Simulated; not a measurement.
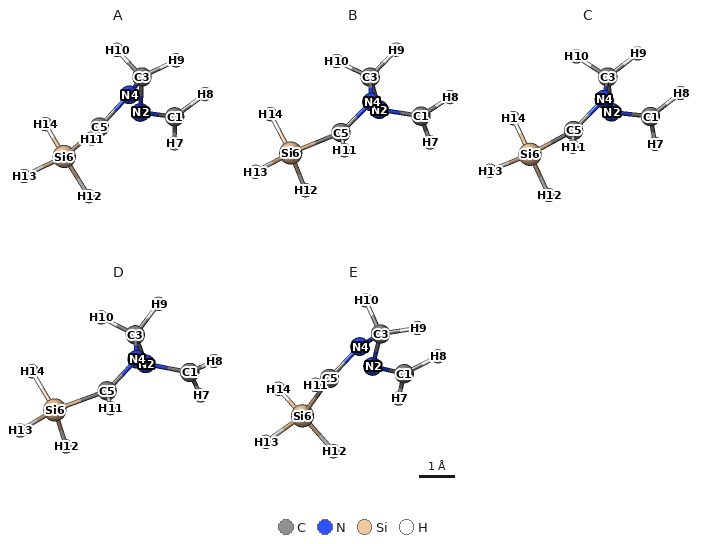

5 geometries from one relaxation of C$_{3}$H$_{8}$N$_{2}$Si, in shuffled order. The picture is a ball-and-stick view, seen from a free direction.

The run was meant to prepare an end point of a later path (torsion) calculation, from a guessed geometry; whether the relaxed structure still is that end point isn't judged here.

Theory: RKS B3LYP-D4/cc-pVDZ. (no spin polarisation; force threshold 0.015 eV/Å; at most 40 steps)

> Order the frames from highest to lowest energy.

D, B, C, A, E. They are steps 0, 5, 8, 11, 22, at +0.745 eV, +0.204 eV, +0.115 eV, +0.038 eV relative to the last. After 20 accepted moves (22 points after the start) the energy has fallen by 0.745 eV. Largest force component: 5.1 eV/Å at the start, 0.0074 eV/Å at the end. The line search rejected the trial steps at points 3, 21 of the run, counted from 0. The largest moves after the best rigid fit, 1.13 Å, are those of H9 and H11. Largest moves by element: H 1.13 Å, N 0.71 Å, C 0.65 Å, Si 0.47 Å. Among the contacts that change: N2–Si6 3.411 → 2.687 Å, C3–N4 1.352 → 1.448 Å, C1–N2 1.315 → 1.266 Å, C1–H8 1.062 → 1.107 Å. Bond angles that change, for instance: H9–C3–H10 100.0° → 106.7°, C5–Si6–H13 109.0° → 102.5°, N4–C3–H10 112.8° → 106.9°. Among other motions, groups turn about N2–C3 by about 65°, C3–N4 by about 55°.

Run time: the B3LYP-D4/cc-pVDZ relaxation behind this (14 atoms in its input) took 78 s of wall time on 2 threads of Intel Xeon 6975P-C (Granite Rapids), with a peak memory of 0.34 GiB. The command was `dft run input.yaml --threads 2 --pin off --max-ram 3072MiB --backend cpu --events-out ev --progress --plain --runs-dir out`. The host was shared, so the time is rough. The program was a development build.
